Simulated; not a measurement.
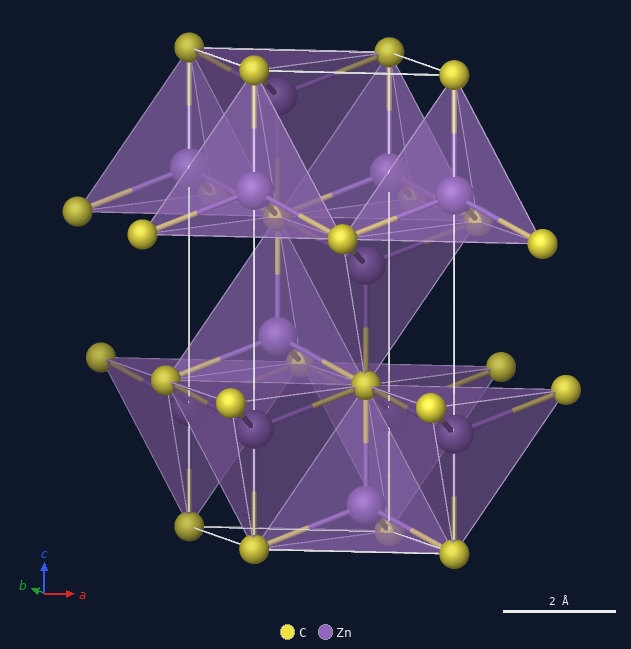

This polyhedral model is shown slightly off an axis. The wireframe shows the conventional unit cell. A few atoms beyond the faces are included.

Zn$_{2}$C, space group R-3m (No. 166), a = 3.646 Å, b = 3.646 Å, c = 8.611 Å, α = 90.00°, β = 90.00°, γ = 120.00°. Origin of the cell: a structure type filled with these elements by a generator (whether the compound takes this form wasn't checked). The cell was then strained or its atoms displaced on purpose. An electronic-structure calculation with the program was run on it.

This one geometry was computed with an electronic-structure code (DFT, plane waves, PAW) at three levels of theory: PBE, HSE06 and r2SCAN. It was relaxed with r2SCAN and then strained.

### Which level gives the highest pressure at this volume, and what does that say about its equilibrium volume?

Highest: PBE (10.4 GPa), which points to the largest equilibrium volume. Lowest, with the smallest volume: r2SCAN (6.0 GPa). Levels within 0.5 GPa of each other can't be told apart.

### How does the band gap change with the level of theory?

PBE: a gap of 0.06 eV, direct; r2SCAN: a gap of 0.14 eV, direct; HSE06: a gap of 0.84 eV, direct.

### Collect the results in a table.

| level | cutoff (eV) | k-mesh of the run's cell | gap (eV) | pressure (GPa) |
| --- | --- | --- | --- | --- |
| PBE | 420 | 8×8×8 | 0.06 | 10.4 |
| HSE06 | 420 | 6×6×6 | 0.84 | 7.7 |
| r2SCAN | 500 | 8×8×8 | 0.14 | 6.0 |

Gaps are taken on the k-mesh, the band path or extra points of each run.

Wall-clock times with 3 atoms in the input: PBE single point, 2.2 s; r2SCAN single point, 4.7 s; HSE06 single point, 1.7 min. They ran on 4 threads (processor not recorded). The times give a sense of scale, and aren't a controlled comparison. The program was a development build.
